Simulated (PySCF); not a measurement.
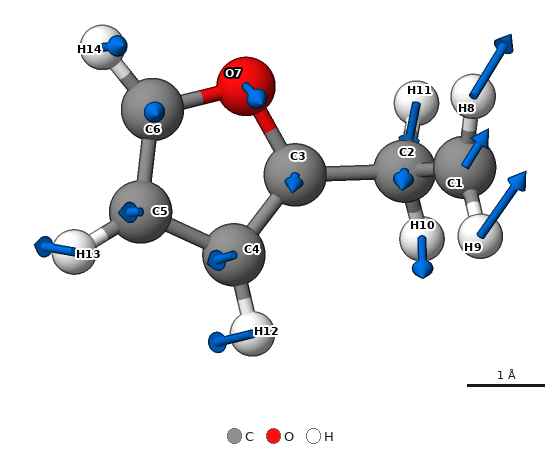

A relaxation of C$_{6}$H$_{7}$O (multiplicity 2). The starting structure is drawn; blue arrows show the displacements, magnified 3 times. The two geometries are superimposed by the best rigid fit.

Style: ball-and-stick. Shown face on.

The start comes from GFN2-xTB.

These are results of PBE0-D3(BJ)/def2-SVP geometry optimisation, gas phase in PySCF 2.14.0, density-fitted response routines, not measurements. 

> Which element moves most?

Hydrogen: up to 0.39 Å, against 0.26 Å for oxygen.

> What happened in the run?

Over 11 geometry steps the energy falls by 0.100 eV. Largest force component: 0.72 eV/Å at the start, 0.018 eV/Å at the end. The largest moves after the best rigid fit, 0.39 Å, are those of H8 and H12. Largest moves by element: H 0.39 Å, O 0.26 Å, C 0.21 Å. Some distances before and after: C1–H8 1.073 → 1.092 Å, C4–C5 1.416 → 1.431 Å, C1–C2 1.479 → 1.493 Å, C2–H10 1.091 → 1.101 Å. Bond angles that change, for instance: C1–C2–C3 105.6° → 112.8°, H10–C2–H11 110.0° → 106.9°, C3–C2–H10 109.2° → 107.1°. Among other motions, torsion angles change about C2–C3 by about 25°. The run took roughly 3 core-minutes on a shared host.
